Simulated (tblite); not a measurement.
## Run report: C3H9BO2S, nudged elastic band

- system: C3H9BO2S
- method: GFN2-xTB climbing-image nudged elastic band, gas phase (tblite 0.8.0)

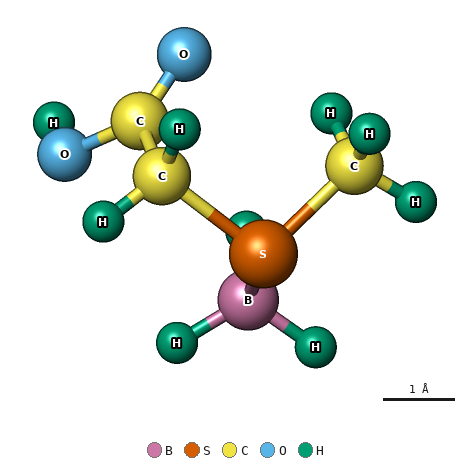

Figure 1. The structure as given in the input (ball-and-stick view, seen at a tilt). Bond lengths as drawn: B–H 1.18 to 1.19 Å, B–S 1.97 Å, C–C 1.51 Å, C–H 1.08 to 1.09 Å, C–O 1.20 to 1.33 Å, C–S 1.82 to 1.84 Å and H–O 0.97 Å.

**Input**
```
{"job": {"xc": "GFN2-xTB", "basis": "xTB", "kind": "neb"}, "charge": 0, "multiplicity": 1}
B     -0.931608     1.503222    -0.578268
S     -1.034685     0.139628     0.839835
C     -1.443713    -1.351901    -0.113487
C      0.721172    -0.239445     1.245965
C      1.572436    -0.236406     0.001043
O      1.587785    -1.120987    -0.813165
O      2.315263     0.859852    -0.081371
H     -0.306410     1.003021    -1.455114
H     -2.072460     1.693228    -0.837942
H     -0.401378     2.423958    -0.054356
H     -1.524416    -2.198182     0.561984
H     -0.677585    -1.525217    -0.863289
H     -2.397425    -1.162553    -0.594646
H      1.049159     0.540772     1.929065
H      0.737389    -1.217382     1.724396
H      2.798877     0.897337    -0.922061
```

The first line tells a small driver script what to run in tblite; the rest is the geometry in Å.

Command:
```bash
OMP_NUM_THREADS=1 python <driver script> task.json out
```

**What the program printed**
```
image   E - E0 / eV
  0       0.0000
  1       0.2916
  2       0.7142
  3       0.7170
  4       0.6058
  5       0.1697
  6       0.0212
```

**Key numbers**

```csv
quantity,value
outcome,converged
forward barrier,0.717 eV
hardware,"1 CPU thread, shared host"
wall time,2.9 s
peak memory,0.19 GiB
```

Hardware used: one thread of Arm Neoverse V1. The machine was shared with other jobs.
